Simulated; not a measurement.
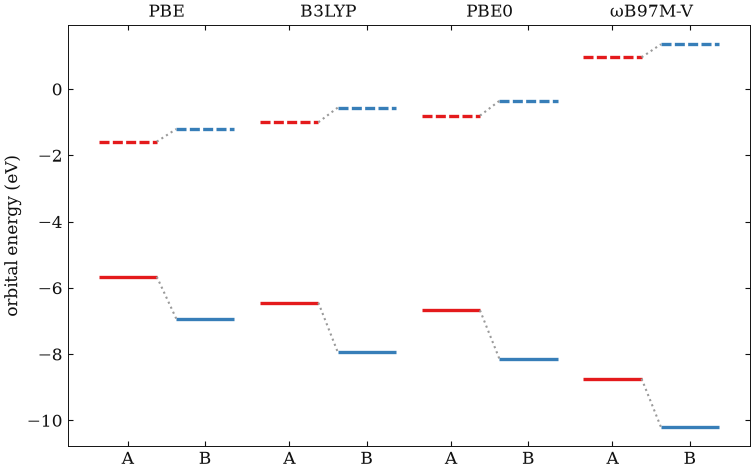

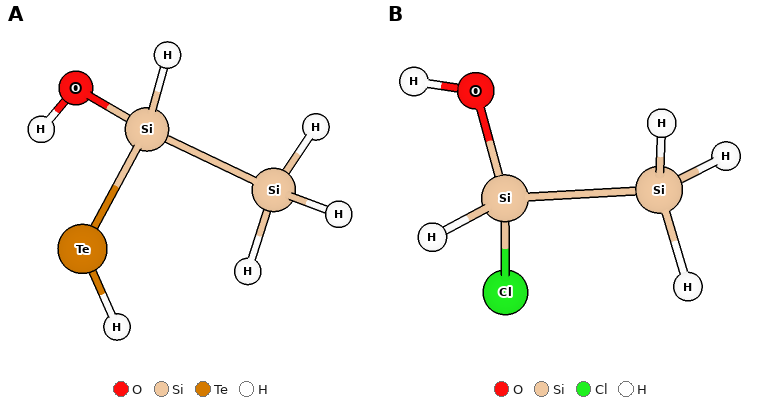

One change: A, Si₂H₆TeO (SMILES O[Si@H]([SiH3])[TeH]), becomes B, Si₂H₅OCl (SMILES O[Si@H]([SiH3])Cl). TeH on Si is replaced by Cl. HOMO (solid) and LUMO (dashed) computed in def2-TZVPP at PBE0-D4/def2-TZVP geometries, both minima by their frequencies, gas phase. Empty levels above zero depend strongly on the basis.

What does the change do to HOMO and LUMO?

Answer. PBE: the HOMO falls by 1.26 eV, the LUMO rises by 0.38 eV, and the separation goes from 4.08 to 5.72 eV. B3LYP: the HOMO falls by 1.49 eV, the LUMO rises by 0.44 eV, and the separation goes from 5.45 to 7.38 eV. PBE0: the HOMO falls by 1.46 eV, the LUMO rises by 0.45 eV, and the separation goes from 5.88 to 7.79 eV. ωB97M-V: the HOMO falls by 1.46 eV, the LUMO rises by 0.40 eV, and the separation goes from 9.70 to 11.56 eV.

Do the functionals agree on the effect?

Answer. They agree on the direction for both levels; the HOMO shift lies between −1.49 and −1.26 eV and the LUMO shift between 0.38 and 0.45 eV, while the separations themselves differ by up to 5.8 eV between functionals.

Caveats: core potentials past krypton; spin-orbit coupling is left out, and with Te it can shift these values.
